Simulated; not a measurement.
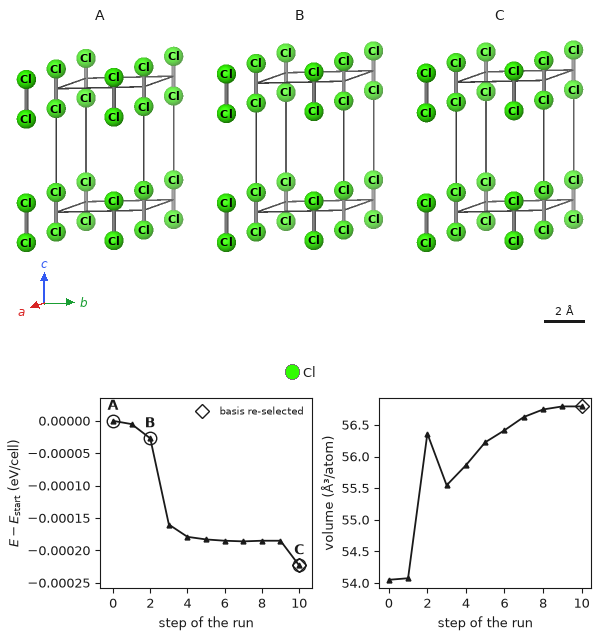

Frames of a relaxation of solid Cl (a generated structure, set up in P6/mmm), marked on the history of the run. Style: ball-and-stick. Shown: the cell of the calculation, repeated 2 × 1 × 1 with one cell outlined, slightly off an axis.

The calculation used DFT PBE, scalar-relativistic, plane waves, PAW.

Input file:
```yaml
crystal:
  lattice:
    - [4.4701106406, 0.0, 0.0]
    - [-2.2350553203, 3.8712293725, 0.0]
    - [0.0, 0.0, 6.246993137]
  atoms:
    - { symbol: Cl, position: [0.0, 0.0, 0.8397230857] }
    - { symbol: Cl, position: [0.0, 0.0, 0.1602769143] }
basis:
  ecutwfc: 420
kpoints:
  mp_grid: { grid: [9, 9, 6] }
hamiltonian:
  xc: pbe
scf:
  occupations: { method: fixed }
output:
  forces: true
  stress: true
  eigenvalues: true
relax:
  adjacent_minimum: "off"
  f_tol: 0.001
  max_steps: 60
  cell: { stress_tol: 0.01 }
```

Launched with:
```bash
dft run input.yaml --threads 1 --pin off --max-ram 2048MiB --backend cpu --events-out ev --progress --plain --runs-dir out
```

Describe the path.

Answer. The largest moves relative to the cell, 0.052 Å, are those of Cl1 and Cl2. Cl1 goes along +c. Cell: a = b 4.470 → 4.468 Å (0.0 %), c 6.247 → 6.569 Å (+5.2 %). Volume +5.1 %. The space group stays P6/mmm (No. 191). The energy falls by 0.2 meV per cell of the calculation in 9 accepted moves (10 points after the start). The largest force component goes from 0.00028 to 0.00041 eV/Å. The pressure goes from 0.00 to 0.00 GPa. The SCF was repeated once at an unchanged geometry on a basis and grid sized afresh for the cell, which shifted the energy by less than 0.05 meV per cell of the calculation at most. Cost: 25 s on 1 thread of Intel(R) Xeon(R) Platinum 8488C (Sapphire Rapids) (shared host), peak memory 0.47 GiB. From step 0 to 2: Cl atoms move most (0.05 Å), volume +4.3 %, energy 0.0 meV per cell of the calculation. From step 2 to 10: volume +0.8 %, energy −0.2 meV per cell of the calculation.

```tsv
step	E − E(0), meV/atom	largest force component, eV/Å	pressure, GPa	volume, Å³/atom	note
0	0.00	0.0003	0.00	54.052	
1	0.00	0.0000	0.01	54.076	
2	-0.01	0.0783	0.08	56.362	
3	-0.08	0.0173	-0.01	55.546	
4	-0.09	0.0001	0.00	55.862	
5	-0.09	0.0091	0.01	56.225	
6	-0.09	0.0071	0.01	56.414	
7	-0.09	0.0003	0.00	56.625	
8	-0.09	0.0002	0.00	56.744	
9	-0.09	0.0004	0.00	56.792	
10	-0.11	0.0004	0.00	56.792	same geometry, new basis
```
